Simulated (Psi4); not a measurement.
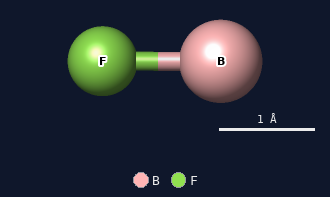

**Figure 1.** The structure (ball-and-stick view, seen on its broad side).

Field calculation of BF

BF (13768-60-0), SMILES [B]F, computed with FNO-QCISD(T)/cc-pCVDZ, RHF, in an applied electric field (Psi4 1.11).

The geometry comes from this level: GFN2-xTB.

**Input file (calc.py)**
```python
import psi4

psi4.set_memory('1600 MB')
psi4.set_num_threads(1)
psi4.set_output_file('output.dat', False)

molecule = psi4.geometry("""
0 1
B      0.00000000     0.00000000     0.00000000
F      0.00000000     0.00000000     2.35155629
units bohr
symmetry c1
no_reorient
no_com
""")

psi4.set_options({
    'scf_type': 'df',
    'perturb_h': True,
    'perturb_with': 'dipole',
    'perturb_dipole': [0.0, 0.02, 0.0],
    'puream': False,
})

E, wfn = psi4.energy('fno-qcisd(t)/cc-pCVDZ', molecule=molecule, return_wfn=True)
print(f'fno-qcisd(t)/cc-pCVDZ energy: {E:.10f} Eh')
```

Run on 1 thread of Intel Xeon (Sapphire Rapids), 16 GiB of memory available, shared host.

Command:
```bash
python calc.py
```

**Output**
```
Psi4 1.11 release

   => Loading Basis Set <=

    Name: CC-PCVDZ
    Role: ORBITAL
    Keyword: BASIS

         ---------------------------------------------------------
                                   SCF
                              RHF Reference
                        1 Threads,   1525 MiB Core
         ---------------------------------------------------------

  ==> Geometry <==

    Molecular point group: c1
    Full point group: C_inf_v

    Geometry (in Bohr), charge = 0, multiplicity = 1:

       Center              X                  Y                   Z               Mass
    ------------   -----------------  -----------------  -----------------  -----------------
         B            0.000000000000     0.000000000000     0.000000000000    11.009305360000
         F            0.000000000000     0.000000000000     2.351556290000    18.998403162730

  Running in c1 symmetry.

  Rotational constants: A = ************  B =      0.57302  C =      0.57302 [cm^-1]
  Rotational constants: A = ************  B =  17178.57266  C =  17178.57266 [MHz]
  Nuclear repulsion =   19.136263159577609

  Charge       = 0
  Multiplicity = 1
  Electrons    = 14
  Nalpha       = 7
  Nbeta        = 7

  ==> Algorithm <==

  SCF Algorithm Type is DF.
  DIIS enabled.
  MOM disabled.
  Fractional occupation disabled.
  Guess Type is SAD.
  Energy threshold   = 1.00e-08
  Density threshold  = 1.00e-08
  Integral threshold = 1.00e-12

  ==> Primary Basis <==

  Basis Set: CC-PCVDZ
    Blend: CC-PCVDZ
    Number of shells: 16
    Number of basis functions: 38
    Number of Cartesian functions: 38
    Spherical Harmonics?: false
    Max angular momentum: 2

   => Loading Basis Set <=

    Name: (CC-PCVDZ AUX)
    Role: JKFIT
    Keyword: DF_BASIS_SCF

  ==> Integral Setup <==

  DFHelper Memory: AOs need 0.003 GiB; user supplied 1.118 GiB.
  SCF_SUBTYPE=INCORE selected. In-core MEM_DF algorithm will be used.
  Using in-core AOs.

  ==> MemDFJK: Density-Fitted J/K Matrices <==

    J tasked:                   Yes
    K tasked:                   Yes
    wK tasked:                   No
    Memory [MiB]:              1144
    Algorithm:                 Core
    Schwarz Cutoff:           1E-12
    Mask sparsity (%):       1.2465
    Fitting Condition:        1E-10

   => Auxiliary Basis Set <=

  Basis Set: (CC-PCVDZ AUX)
    Blend: DEF2-UNIVERSAL-JKFIT
    Number of shells: 50
    Number of basis functions: 182
    Number of Cartesian functions: 182
    Spherical Harmonics?: false
    Max angular momentum: 4

  Perturbing V by 0.020000 mu(y).
  Minimum eigenvalue in the overlap matrix is 2.1457588218E-02.
  Reciprocal condition number of the overlap matrix is 4.4703786440E-03.
    Using symmetric orthogonalization.

  ==> Pre-Iterations <==

  SCF Guess: Superposition of Atomic Densities via on-the-fly atomic UHF (no occupation information).

   -------------------------
    Irrep   Nso     Nmo
   -------------------------
     A         38      38
   -------------------------
    Total      38      38
   -------------------------

  ==> Iterations <==

                           Total Energy        Delta E     RMS |[F,P]|

   @DF-RHF iter SAD:  -123.41108902766983   -1.23411e+02   0.00000e+00
   @DF-RHF iter   1:  -124.09465740119236   -6.83568e-01   5.78545e-03 DIIS/ADIIS
   @DF-RHF iter   2:  -124.10632480865860   -1.16674e-02   3.67838e-03 DIIS/ADIIS
   @DF-RHF iter   3:  -124.11171402717639   -5.38922e-03   3.54824e-04 DIIS/ADIIS
   @DF-RHF iter   4:  -124.11181811333782   -1.04086e-04   6.63130e-05 DIIS
   @DF-RHF iter   5:  -124.11182678495257   -8.67161e-06   2.19940e-05 DIIS
   @DF-RHF iter   6:  -124.11182792912265   -1.14417e-06   6.52453e-06 DIIS
   @DF-RHF iter   7:  -124.11182804142135   -1.12299e-07   1.16669e-06 DIIS
   @DF-RHF iter   8:  -124.11182804416893   -2.74758e-09   1.70211e-07 DIIS
   @DF-RHF iter   9:  -124.11182804420943   -4.05009e-11   2.77930e-08 DIIS
   @DF-RHF iter  10:  -124.11182804421043   -9.94760e-13   4.76702e-09 DIIS
  Energy and wave function converged.

  ==> Post-Iterations <==

    Orbital Energies [Eh]
    ---------------------

    Doubly Occupied:

       1A    -26.386937     2A     -7.718843     3A     -1.714997
       4A     -0.863755     5A     -0.750773     6A     -0.750639
       7A     -0.402737

    Virtual:

       8A      0.105820     9A      0.106430    10A      0.237631
      11A      0.386209    12A      0.472968    13A      0.477653
      14A      0.726386    15A      0.880232    16A      0.880232
      17A      1.038061    18A      1.038159    19A      1.145272
      20A      1.516147    21A      1.516287    22A      1.632803
      23A      1.691064    24A      2.012214    25A      3.909213
      26A      3.909213    27A      4.103266    28A      4.103317
      29A      4.472822    30A      7.917380    31A     14.623794
      32A     15.620082    33A     15.620135    34A     16.705418
      35A     48.783337    36A     48.783355    37A     48.915196
      38A     52.143828

    Final Occupation by Irrep:
              A
    DOCC [     7 ]
    NA   [     7 ]
    NB   [     7 ]

  @DF-RHF Final Energy:  -124.11182804421043

   => Energetics <=

    Nuclear Repulsion Energy =             19.1362631595776094
    One-Electron Energy =                -209.3188218313985089
    Two-Electron Energy =                  66.0707306276104873
    Total Energy =                       -124.1118280442104265

Computation Completed

Properties will be evaluated at   0.000000,   0.000000,   0.000000 [a0]

Properties computed using the SCF density matrix

 Multipole Moments:

 ------------------------------------------------------------------------------------
     Multipole            Electronic (a.u.)      Nuclear  (a.u.)        Total (a.u.)
 ------------------------------------------------------------------------------------

 L = 1.  Multiply by 2.5417464519 to convert [e a0] to [Debye]
 Dipole X            :          0.0000000            0.0000000            0.0000000
 Dipole Y            :         -0.3514687            0.0000000           -0.3514687
 Dipole Z            :        -20.7788660           21.1640066            0.3851406
 Magnitude           :                                                    0.5214054

 ------------------------------------------------------------------------------------

	total time  =          1 seconds =       0.02 minutes
 MINTS: Wrapper to libmints.

   Calculation information:
      Number of threads:                 1
      Number of atoms:                   2
      Number of AO shells:              16
      Number of SO shells:              16
      Number of primitives:             48
      Number of atomic orbitals:        38
      Number of basis functions:        38

      Number of irreps:                  1
      Integral cutoff                 1.00e-12
      Number of functions per irrep: [  38 ]

 OEINTS: Overlap, kinetic, potential, dipole, and quadrupole integrals
         stored in file 35.

      Computing two-electron integrals...done
      Computed 70263 non-zero two-electron integrals.
        Stored in file 33.

        *******************************************************
        *                                                     *
        *               Frozen Natural Orbitals               *
        *                                                     *
        *******************************************************

        ==> Transform (OV|OV) integrals <==

	Presorting SO-basis two-electron integrals.
	Sorting File: SO Ints (nn|nn) nbuckets = 1
	Constructing frozen core operators
	Starting first half-transformation.
	Sorting half-transformed integrals.
	First half integral transformation complete.
	Starting second half-transformation.
	Two-electron integral transformation complete.

        ==> Build MP2 amplitudes, OPDM, and NOs <==

        OS MP2 correlation energy:            -0.257050097861
        SS MP2 correlation energy:            -0.070827158242
        MP2 correlation energy:               -0.327877256103
      * MP2 total energy:                   -124.439705300313

        Cutoff for significant NO occupancy: 1.000e-06

        No. virtuals per irrep (original):  [  31 ]
        No. virtuals per irrep (truncated): [  31 ]

        Retaining 31 of 31 virtual orbitals.

	total time  =          0 seconds =       0.00 minutes

        ==> Transform all two-electron integrals <==

	Presorting SO-basis two-electron integrals.
	Sorting File: SO Ints (nn|nn) nbuckets = 1
	Constructing frozen core operators
	Starting first half-transformation.
	Sorting half-transformed integrals.
	First half integral transformation complete.
	Starting second half-transformation.
	Two-electron integral transformation complete.

	total time  =          0 seconds =       0.00 minutes

        **********************************************************
        *                                                        *
        *                   CCSD Integral Sort                   *
        *                                                        *
        **********************************************************

        CC integral sort will use                     11.26 mb

        Number of (ab|cd) temporary files:                2
        Number of (ab|ci) temporary files:                3
        Starting temporary file number:                 270

        Initial sort........done.

        Sort (IJ|KL)........done.
        Sort (IJ|KA) 1/2....done.
        Sort (IJ|KA) 2/2....done.
        Sort (IA|JB)........done.
        Sort (IJ|AB)........done.
        Sort (IA|BC) 1/3....done.
        Sort (IA|BC) 2/3....done.
        Sort (IA|BC) 3/3....done.
        Sort (AB|CD) 1/2....done.
        Sort (AB|CD) 2/2....done.

	total time  =          0 seconds =       0.00 minutes

        *****************************************************
        *                                                   *
        *                       QCISD                       *
        *                                                   *
        *****************************************************

  ==> Input parameters <==

        Freeze core orbitals?                  no
        Use frozen natural orbitals?          yes
        r_convergence:                  1.000e-07
        e_convergence:                  1.000e-06
        Number of DIIS vectors:                 8
        Number of frozen core orbitals:         0
        Number of active occupied orbitals:     7
        Number of active virtual orbitals:     31
        Number of frozen virtual orbitals:      0

  ==> Memory <==

        available memory =                           1525.88 mb
        minimum memory requirements for QCISD =         1.10 mb
        (T) algorithm:                                  0.81 mb (low-memory)
        memory requirements for QCISD(T) =              0.81 mb

  ==> Define tiling <==

        v(ab,cd) diagrams will be evaluated in   1 blocks.
        v(ab,ci) diagrams will be evaluated in   1 blocks over ov2.
        v(ab,ci) diagrams will be evaluated in   1 blocks over ov.

  Allocate cpu memory (     2.98 mb).....done.
  Initialize cpu memory..................done.

  ==> MP4(SDQ) <==

        1st-order doubles amplitudes...............done.
        MP2 energy.................................done.
        MP3 energy.................................done.
        2nd-order singles and doubles amplitudes...done.
        MP4(SD)....................................done.
        MP4(Q).....................................done.

  Begin singles and doubles quadratic ci iterations

   Iter  DIIS          Energy       d(Energy)          |d(T)|     time
      0   0 1   -0.3447043718   -0.3447043718    0.0250767420        0
      1   1 1   -0.3452911805   -0.0005868088    0.0133837983        0
      2   2 1   -0.3469135623   -0.0016223818    0.0062807088        1
      3   3 1   -0.3474465338   -0.0005329715    0.0033484755        0
      4   4 1   -0.3473847145    0.0000618193    0.0003429415        0
      5   5 1   -0.3473919801   -0.0000072656    0.0000794542        0
      6   6 1   -0.3473949003   -0.0000029202    0.0000362710        0
      7   7 1   -0.3473939011    0.0000009992    0.0000096373        0
      8   8 1   -0.3473941307   -0.0000002296    0.0000030455        0
      9   8 2   -0.3473941725   -0.0000000417    0.0000009189        0
     10   8 3   -0.3473941739   -0.0000000015    0.0000003863        0
     11   8 4   -0.3473941720    0.0000000019    0.0000001140        0
     12   8 5   -0.3473941676    0.0000000044    0.0000000350        0

  QCISD iterations converged!

        T1 diagnostic:                         0.015229420188
        D1 diagnostic:                         0.037156582526

        OS MP2 FNO correction:                 0.000000000000
        SS MP2 FNO correction:                 0.000000000000
        MP2 FNO correction:                    0.000000000000

        OS MP2 correlation energy:            -0.257050097861
        SS MP2 correlation energy:            -0.070827158242
        MP2 correlation energy:               -0.327877256103
      * MP2 total energy:                   -124.439705300313

        OS MP2.5 correlation energy:          -0.264899276940
        SS MP2.5 correlation energy:          -0.067465527699
        MP2.5 correlation energy:             -0.332364804639
      * MP2.5 total energy:                 -124.444192848849

        OS MP3 correlation energy:            -0.272748456019
        SS MP3 correlation energy:            -0.064103897155
        MP3 correlation energy:               -0.336852353174
      * MP3 total energy:                   -124.448680397385

        OS MP4(SDQ) correlation energy:       -0.281197008503
        SS MP4(SDQ) correlation energy:       -0.062517168902
        MP4(SDQ) correlation energy:          -0.345841830107
      * MP4(SDQ) total energy:              -124.457669874317

        OS QCISD correlation energy:          -0.283405457695
        SS QCISD correlation energy:          -0.063988709907
        QCISD correlation energy:             -0.347394167602
      * QCISD total energy:                 -124.459222211812

  Total time for QCISD iterations:       0.09 s (user)
                                         0.13 s (system)
                                            1 s (total)

  Time per iteration:                    0.01 s (user)
                                         0.01 s (system)
                                         0.08 s (total)

	total time  =          1 seconds =       0.02 minutes

        ==> Resort (ov|vv) integrals for low-memory (T) computation <==

        *******************************************************
        *                                                     *
        *                     QCISD(T)                        *
        *                                                     *
        *******************************************************

        Using low-memory algorithm.

        num_threads:                      1
        available memory:        1525.88 mb
        memory requirements:        0.81 mb

        Number of abc combinations: 5456

        Computing (T) correction...

        % complete  total time
              10.0         0 s
              20.0         0 s
              30.0         0 s
              40.0         0 s
              50.0         0 s
              60.0         0 s
              70.0         0 s
              80.0         0 s
              90.0         0 s

        (T) energy                             -0.005701958912

        QCISD(T) correlation energy            -0.353096126514
      * QCISD(T) total energy                -124.464924170724

	total time  =          0 seconds =       0.00 minutes
```

**Standard output**
```
fno-qcisd(t)/cc-pCVDZ energy: -124.4649241707 Eh
```

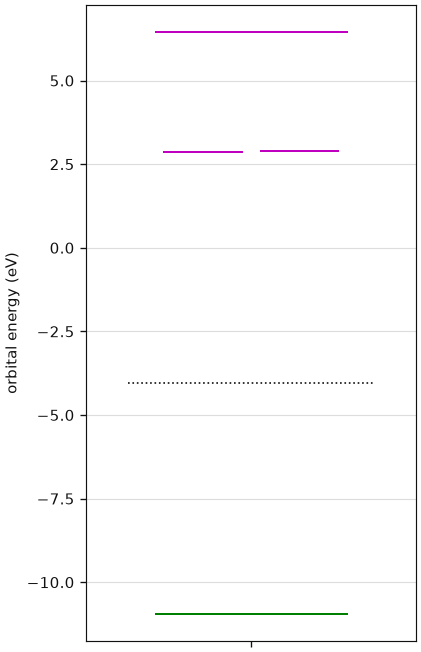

**Figure 2.** Orbital energies near the frontier (SCF reference); the dotted line parts filled from empty levels, and levels within 0.02 eV of each other stand side by side. Highest filled −10.96 eV, lowest empty 2.88 eV, 13.84 eV apart.

**Key numbers**

| quantity | value |
| --- | --- |
| outcome | converged |
| total energy | −124.464924 hartree |
| SCF energy | −124.111828 hartree |
| MP2 energy | −124.439705 hartree |
| correlation energy | −0.353096 hartree |
| basis functions | 38 |
| T1 diagnostic | 0.015 |
| HOMO of the SCF reference | −10.96 eV |
| LUMO of the SCF reference | 2.88 eV |
| wall time | 3 s |
| peak memory | 0.2 GiB |

Settings noted for this run: puream set to false.
